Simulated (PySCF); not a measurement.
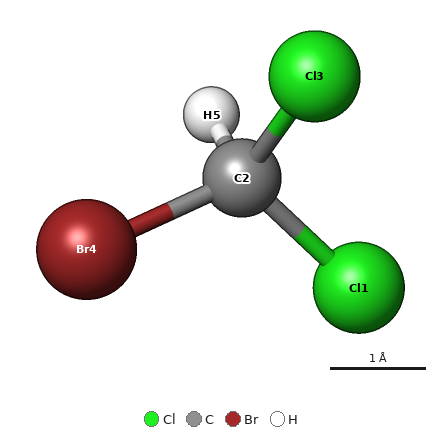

The input geometry (ball-and-stick view, seen at a tilt; atoms are numbered from 1 in the order of the input).

# CHBrCl₂: NMR shielding calculation

The run: NMR shielding calculation of CHBrCl₂ (bromodichloromethane), SMILES ClC(Cl)Br. Method and program: GIAO PBE0/pcSseg-1 NMR shielding, non-relativistic, gas phase (PySCF 2.14.0).

The geometry comes from this level: GFN2-xTB, MD frame at 7500 fs, 200 K. Figures and captions count atoms from 1; the log counts them from 0 in places.

Input file:
```
{"job": {"kind": "nmr", "xc": "PBE0", "basis": "pcSseg-1", "pop": false}, "charge": 0, "multiplicity": 1}
Cl     0.071322    -1.549514     0.666123
C      0.565409    -2.339430    -0.878685
Cl     0.206661    -4.132246    -0.793025
Br     2.337955    -2.003775    -1.470466
H     -0.049078    -1.933627    -1.699841
```

The first line tells a small driver script what to run in PySCF; the rest is the geometry in Å.

Machine: 1 CPU thread, shared host.

Launched with:
```bash
OMP_NUM_THREADS=1 python <driver script> task.json out
```

Output:
```
coarse grid: 27616 points
cycle   1  E = -3532.2014060254  dE = -8.300e-01  |g| = 8.312e-01  |ddm| = 2.247e+00
cycle   2  E = -3532.0454938098  dE =  1.559e-01  |g| = 1.029e+00  |ddm| = 1.156e+00
cycle   3  E = -3532.2592630662  dE = -2.138e-01  |g| = 2.797e-01  |ddm| = 9.404e-01
cycle   4  E = -3532.2764693844  dE = -1.721e-02  |g| = 6.252e-02  |ddm| = 2.377e-01
cycle   5  E = -3532.2770162967  dE = -5.469e-04  |g| = 1.025e-02  |ddm| = 5.929e-02
cycle   6  E = -3532.2770384629  dE = -2.217e-05  |g| = 2.109e-03  |ddm| = 1.649e-02
cycle   7  E = -3532.2770397979  dE = -1.335e-06  |g| = 2.426e-04  |ddm| = 3.177e-03
final grid: 53152 points
cycle   8  E = -3532.2770635537  dE = -1.004e-08  |g| = 2.126e-04  |ddm| = 5.755e-04
cycle   9  E = -3532.2770635544  dE = -7.153e-10  |g| = 1.907e-04  |ddm| = 3.608e-04
cycle  10  E = -3532.2770635602  dE = -5.766e-09  |g| = 5.158e-05  |ddm| = 1.780e-04
cycle  11  E = -3532.2770635608  dE = -6.435e-10  |g| = 3.487e-06  |ddm| = 4.165e-05
```

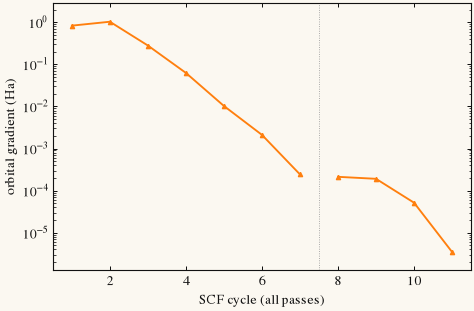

Convergence of the self-consistent field: orbital gradient against the SCF cycle. The dotted line marks the change from a coarse to the final integration grid. The first 7 cycles use a coarse grid, the final grid takes over at cycle 8, and the field converges after 11 cycles in all.

```
converged SCF energy = -3532.2770635608

GIAO shielding tensors (ppm)
atom      isotropic    diamagn.    paramagn.     s11        s22        s33       span
  0 Cl     502.790    1145.457    -642.667    100.426    441.291    966.652    866.226
  1 C       75.066     239.890    -164.824     26.356     89.532    109.310     82.954
  2 Cl     456.118    1142.386    -686.267     -1.212    389.363    980.203    981.415
  3 Br    1649.236    3119.178   -1469.942    774.910   1406.730   2766.067   1991.157
  4 H       23.368      25.708      -2.340     19.747     23.144     27.212      7.466
```

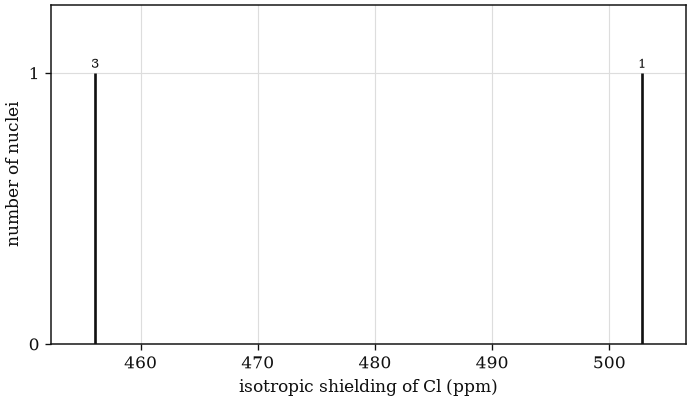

Isotropic shieldings of the chlorine nuclei in this fixed geometry, labelled by atom number; shielding grows to the right, so chemical shift grows to the left. The least shielded is Cl3 (456.1 ppm), the most shielded Cl1 (502.8 ppm).

Summary:

```csv
quantity,value
outcome,converged
total energy,−3532.277064 hartree
HOMO,−8.70 eV
LUMO,−1.66 eV
dipole moment,1.24 D
"isotropic shielding, Cl",456.1 to 502.8 ppm
"isotropic shielding, C",75.1 ppm
"isotropic shielding, Br",1649.2 ppm
"isotropic shielding, H",23.4 ppm
wall time,9 s
peak memory,0.54 GiB
```

Remarks:

Spin–orbit coupling is left out, which matters for the heavy atoms.

Hardware: one thread of Arm Neoverse N1. The machine was shared with other jobs.
